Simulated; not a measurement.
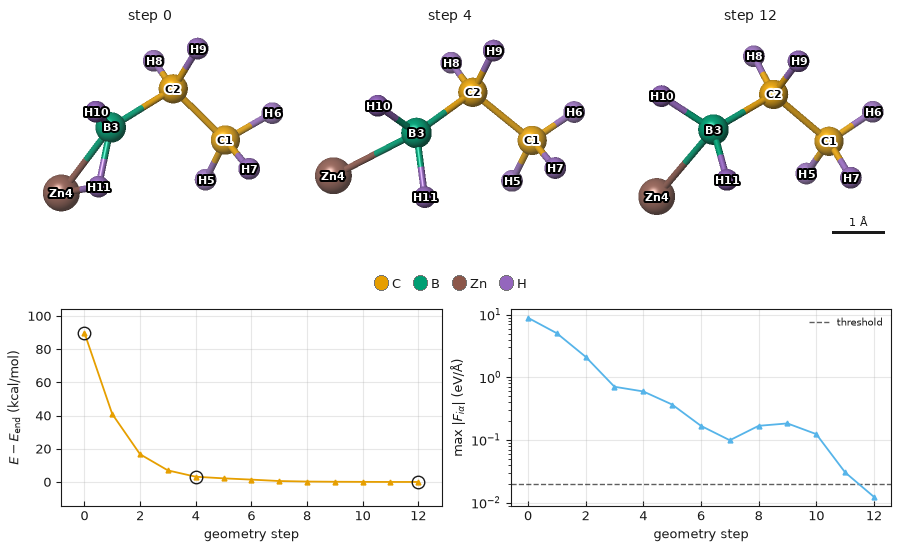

Frames of a relaxation of C2H7BZn, marked on the history of the run. The picture is a ball-and-stick view, seen at a tilt.

The run was meant to prepare an end point of a later path (hydrogen shift) calculation, from a guessed geometry; whether the relaxed structure still is that end point isn't judged here.

Theory: RKS PBE/def2-SVP. Set-up: no spin polarisation; force threshold 0.02 eV/Å; at most 50 steps.

> What happens along the run?

The energy falls by 89.9 kcal/mol in 12 geometry steps. Largest force component: 8.9 eV/Å at the start, 0.012 eV/Å at the end. H11 moves most after the best rigid fit: 1.00 Å. Largest moves by element: H 1.00 Å, Zn 0.28 Å, B 0.25 Å, C 0.16 Å. Among the contacts that change: Zn4–H11 1.270 → 2.542 Å, B3–Zn4 1.831 → 2.205 Å, C1–C2 1.464 → 1.531 Å, B3–H11 1.170 → 1.230 Å. Bonds break, among them: Zn4–H11 (1.27 → 2.54 Å). Bond angles that change, for instance: Zn4–B3–H11 43.5° → 90.9°, Zn4–B3–H10 121.7° → 93.5°, H10–B3–H11 95.9° → 116.5°. The run took 16 s on 2 threads of Intel(R) Xeon(R) 6975P-C (Granite Rapids), on a shared host, peak memory 0.16 GiB. From step 0 to 4: Zn4 moves most (0.66 Å), energy −86.8 kcal/mol. From step 4 to 12: H11 moves most (0.65 Å), energy −3.15 kcal/mol.

```csv
step,"E − E(0), kcal/mol","largest force component, eV/Å"
0,0.00,8.9262
1,-48.98,5.0601
2,-73.23,2.1289
3,-82.96,0.7075
4,-86.78,0.5956
5,-87.76,0.3682
6,-88.52,0.1682
7,-89.37,0.0991
8,-89.69,0.1683
9,-89.81,0.1839
10,-89.88,0.1240
11,-89.93,0.0304
12,-89.93,0.0124
```
